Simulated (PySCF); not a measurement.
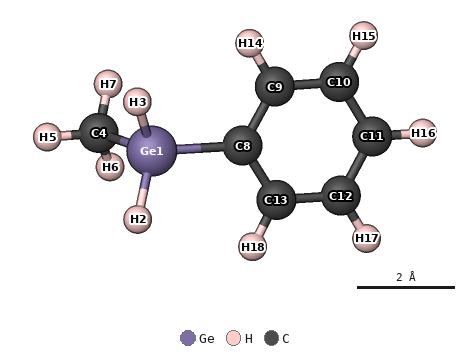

**Figure 1.** The input geometry (ball-and-stick view, seen at a tilt; atoms are numbered from 1 in the order of the input). Sticks mark near contacts. Bond lengths as drawn: C–C 1.39 to 1.40 Å, C–Ge 1.95 Å, C–H 1.09 to 1.10 Å and Ge–H 1.54 Å.

## Run report: C7H10Ge, excited-state calculation

- system: C7H10Ge, SMILES [H][Ge]([H])([CH3])[c]1ccccc1
- method: TDDFT B3LYP/def2-SVPD, vertical, gas phase, core orbitals frozen in the response (PySCF 2.14.0)

The geometry comes from this level: PBE0-D3(BJ)/def2-SVP. It belongs to a series of runs on one base structure; here: one ligand: Cl to Ph.

The program's output
```
coarse grid: 68400 points
cycle   1  E = -2349.2975059188  dE =  2.583e-01  |g| = 6.128e-01  |ddm| = 1.481e+01
cycle   2  E = -2349.2528525525  dE =  4.465e-02  |g| = 7.649e-01  |ddm| = 4.698e+00
cycle   3  E = -2349.3721545471  dE = -1.193e-01  |g| = 4.768e-02  |ddm| = 2.876e+00
cycle   4  E = -2349.3724081258  dE = -2.536e-04  |g| = 3.778e-02  |ddm| = 2.819e-01
cycle   5  E = -2349.3727647480  dE = -3.566e-04  |g| = 1.201e-02  |ddm| = 1.465e-01
cycle   6  E = -2349.3728078671  dE = -4.312e-05  |g| = 2.033e-03  |ddm| = 4.166e-02
cycle   7  E = -2349.3728087384  dE = -8.714e-07  |g| = 3.278e-04  |ddm| = 6.920e-03
final grid: 145216 points
cycle   8  E = -2349.3728158308  dE = -1.011e-07  |g| = 4.485e-04  |ddm| = 2.903e-02
cycle   9  E = -2349.3728157786  dE =  5.223e-08  |g| = 6.525e-04  |ddm| = 2.898e-03
cycle  10  E = -2349.3728158793  dE = -1.007e-07  |g| = 3.421e-05  |ddm| = 1.562e-03
cycle  11  E = -2349.3728158796  dE = -2.919e-10  |g| = 1.221e-05  |ddm| = 2.834e-04
```

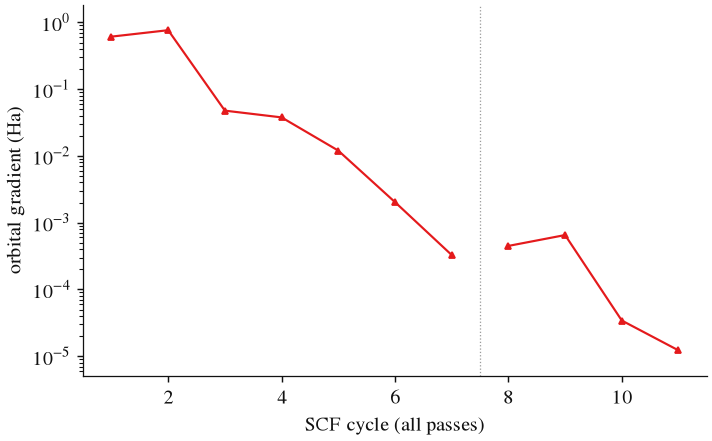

**Figure 2.** Convergence of the self-consistent field: orbital gradient against the SCF cycle. The dotted line marks the change from a coarse to the final integration grid. The first 7 cycles use a coarse grid, the final grid takes over at cycle 8, and the field converges after 11 cycles in all.

```
converged SCF energy = -2349.3728158796

Static polarisability (au): isotropic 113.391, principal 83.669 111.855 144.650

Singlet excitations
state   eV       nm        f      main configurations
  1   5.2825    234.7   0.00027   H-1->L 0.51, H->L+1 0.48
  2   5.8673    211.3   0.08549   H->L 0.71, H-1->L+1 0.28
  3   6.4044    193.6   0.00941   H-2->L 0.97
  4   6.5075    190.5   0.00006   H-2->L+1 0.98
  5   6.5423    189.5   0.17398   H->L+2 0.70, H-1->L+1 0.21
  6   6.5995    187.9   0.10494   H-1->L+2 0.50, H-1->L 0.23, H->L+1 0.21
  7   6.7154    184.6   0.51885   H-1->L+1 0.39, H->L+3 0.20, H->L+2 0.17
  8   6.7569    183.5   0.16437   H-1->L+2 0.37, H->L+1 0.24, H-1->L 0.20
  9   7.0597    175.6   0.05360   H->L+3 0.65, H->L+2 0.10, H->L+4 0.09
 10   7.1491    173.4   0.03022   H-1->L+3 0.75, H-1->L+2 0.11
 11   7.2021    172.2   0.00478   H->L+4 0.83
 12   7.3269    169.2   0.00485   H-1->L+4 0.74, H-4->L 0.11
 13   7.3303    169.1   0.00318   H-4->L 0.71, H-1->L+4 0.12, H-5->L 0.12
 14   7.3919    167.7   0.01117   H->L+5 0.77, H-3->L 0.12
 15   7.4342    166.8   0.11126   H-3->L 0.61, H->L+5 0.15

Triplet excitations (Tamm-Dancoff, eV): 4.0903 4.6607 4.6793 5.0160
```

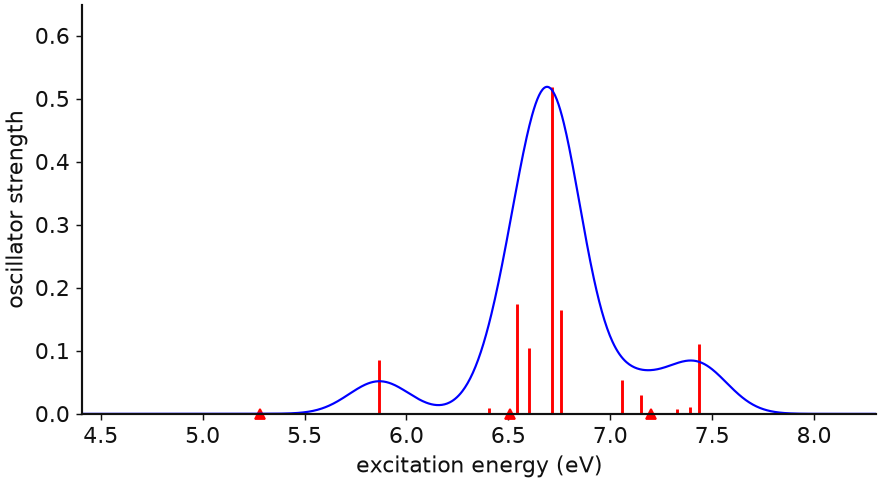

**Figure 3.** Computed excitations as sticks (degenerate states added up, dark ones marked on the axis), with a Gaussian envelope of 0.35 eV full width at half maximum, scaled to the tallest. Of the 15 states the lowest lies at 5.28 eV (f = 0.000); the strongest line is at 6.72 eV, or 185 nm (f = 0.519).

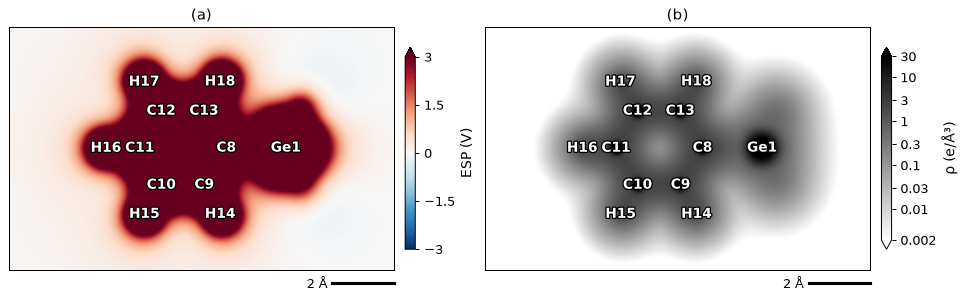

**Figure 4.** (a) molecular electrostatic potential; (b) total electron density on the plane of atoms C10, C9 and H14. The plane passes through Ge, C and H nuclei. C–C (1.39 Å): ρ is about 2.1 e/Å³ halfway. C–Ge (1.95 Å): ρ is about 0.9 e/Å³ halfway. The potential has no marked negative region in this plane.

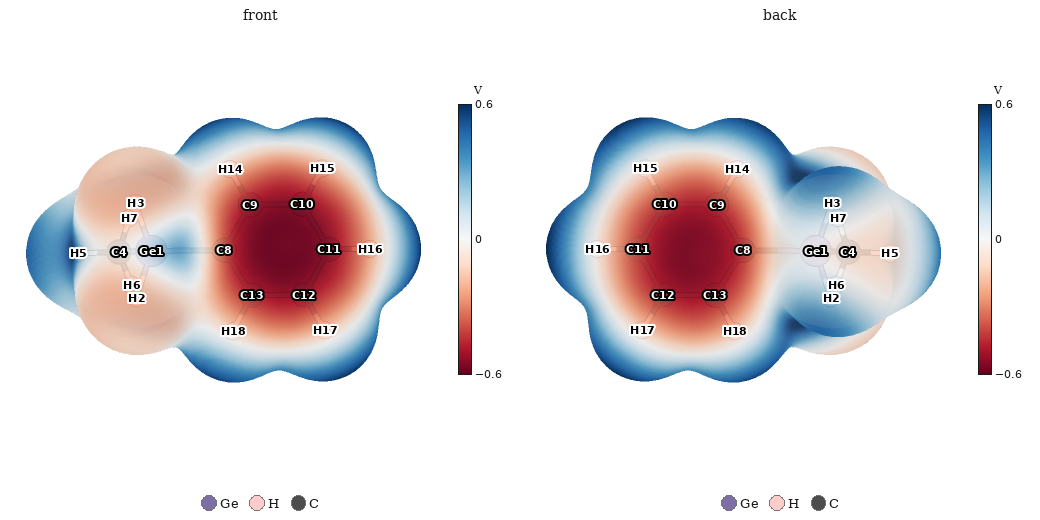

**Figure 5.** The electrostatic potential painted on the density surface at 0.001 e/bohr³, seen face on and from behind; the colour scale runs from red (negative) to blue (positive). A positive charge is drawn to the negative regions and a negative charge to the positive ones. Its dipole moment is 0.68 D.

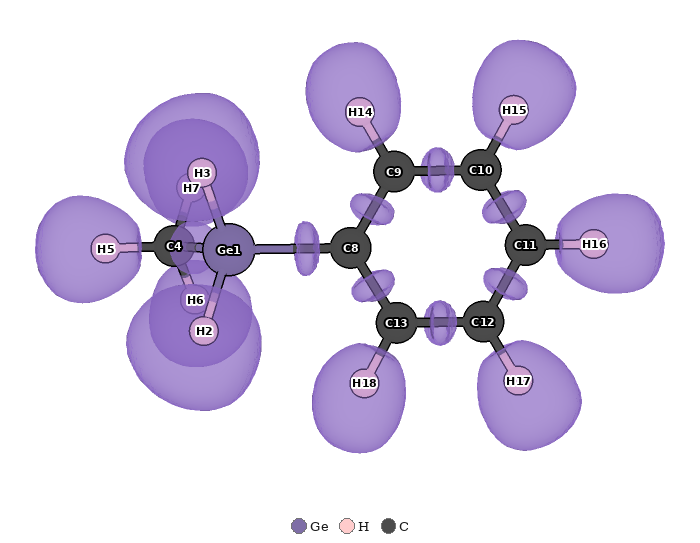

**Figure 6.** Isosurface of the electron localisation function at 0.85 (purple), seen at a tilt. Core shells and regions of very low density are left out. The ELF exceeds this value in six regions between bonded C–C atoms (shared pairs), ten regions around hydrogen nuclei and two lobes of the valence shell of C pointing towards Ge. Values along some short contacts: C–Ge (1.95 Å): the ELF peaks at about 0.95 in the valence shell of C, 0.7 Å from its nucleus, and is about 0.70 at the midpoint.

The run was set up as follows.

Input
```
{"job": {"kind": "uv", "xc": "B3LYP", "basis": "def2-SVPD", "ip": false, "nstates": 15}, "charge": 0, "multiplicity": 1}
Ge     1.178274     1.412119     0.814676
H      1.204531     1.411669     2.357747
H      2.624723     1.420573     0.276536
C      0.222651     2.988495     0.166381
H      0.698997     3.912442     0.525018
H     -0.818446     2.967523     0.519868
H      0.215425     2.998740    -0.933201
C      0.290204    -0.212694     0.204376
C      0.590569    -0.765333    -1.048235
C     -0.072982    -1.902441    -1.507255
C     -1.049235    -2.507059    -0.716329
C     -1.357117    -1.971740     0.533561
C     -0.691087    -0.834104     0.988569
H      1.358596    -0.306352    -1.678419
H      0.175237    -2.320664    -2.486061
H     -1.568750    -3.399671    -1.073499
H     -2.118215    -2.444699     1.159365
H     -0.939695    -0.429885     1.974620
```

The first line tells a small driver script what to run in PySCF; the rest is the geometry in Å.

Launch command:
```bash
OMP_NUM_THREADS=1 python <driver script> task.json out
```

Results in brief

| quantity | value |
| --- | --- |
| outcome | converged |
| total energy | −2349.372816 hartree |
| HOMO | −7.05 eV |
| LUMO | −0.73 eV |
| dipole moment | 0.68 D |
| mean polarisability | 113.39 a.u. |
| lowest singlet excitation | 5.28 eV |
| hardware | 1 CPU thread, shared host |
| wall time | 2.7 min |
| peak memory | 1.2 GiB |

Notes

Spin–orbit coupling is left out, which matters for the heavy atoms.

Hardware: one thread of AMD EPYC. The machine was shared with other jobs.
